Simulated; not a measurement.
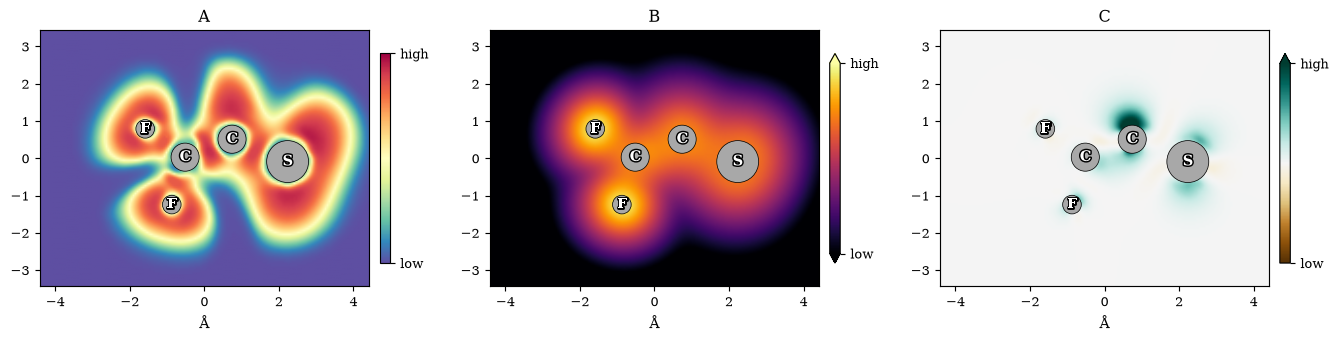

C₂F₂S (triplet): 3 fields on the molecular plane, with unlabelled colour scales. Grey discs cover the atomic cores.

Geometry: B3LYP-D3(BJ)/6-311G**.

Computed with an electronic-structure code, isolated molecule in a Gaussian basis; Kohn-Sham density functional theory, functional PBE0.

> Which field does each panel show? The fields are: electron density, electron localisation function and spin density.

Panel A: electron localisation function. Panel B: electron density. Panel C: spin density (confined to the atoms that carry the unpaired spin). From the grid: C–F (1.31 Å): ρ is about 2.5 e/Å³ halfway; the ELF peaks at about 0.85 between the atoms, as expected for a polar covalent bond. C–C (1.35 Å): ρ at the midpoint is about 2.3 e/Å³; the ELF peaks at about 0.90 between the atoms, as expected for a covalent bond.

Time and hardware: the run behind this (5 atoms in its input) took 8.4 s (wall time) on 2 threads of Arm Neoverse V1. The host was shared, so the time is rough. The program was a development build.
